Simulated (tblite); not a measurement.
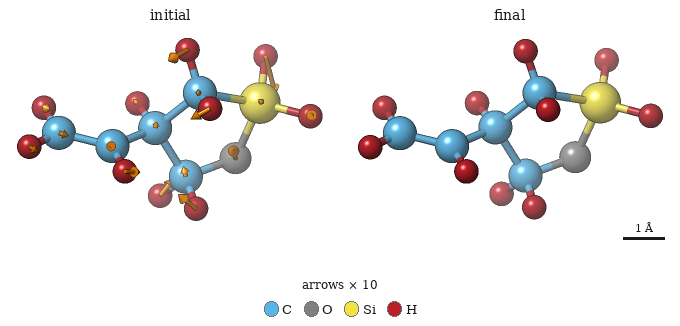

The structure of C$_{5}$H$_{10}$OSi before (left) and after (right) a relaxation, at one scale. The orange arrows give the displacements, magnified 10 times.

The picture is a ball-and-stick view, seen from a free direction.

Theory: GFN2-xTB geometry optimisation, gas phase (tblite). 

Q: Describe what moved and what it gained.

A: The largest move after the best rigid fit is that of an H atom, 0.12 Å. Largest moves by element: H 0.12 Å, O 0.09 Å, C 0.03 Å, Si 0.01 Å. Some distances before and after: O–Si 1.686 → 1.635 Å, C–O 1.444 → 1.406 Å, C–C 1.355 → 1.320 Å, H–Si 1.491 → 1.458 Å. Among the angles between lasting bonds that change: C–O–Si 109.8° → 114.6°, Si–C–H 112.5° → 116.3°, C–Si–H 111.4° → 114.7°. After 33 geometry steps the energy has fallen by 4.16 kcal/mol. The run took 0.17 s on 1 thread of Arm Neoverse V2, with other jobs on the host.
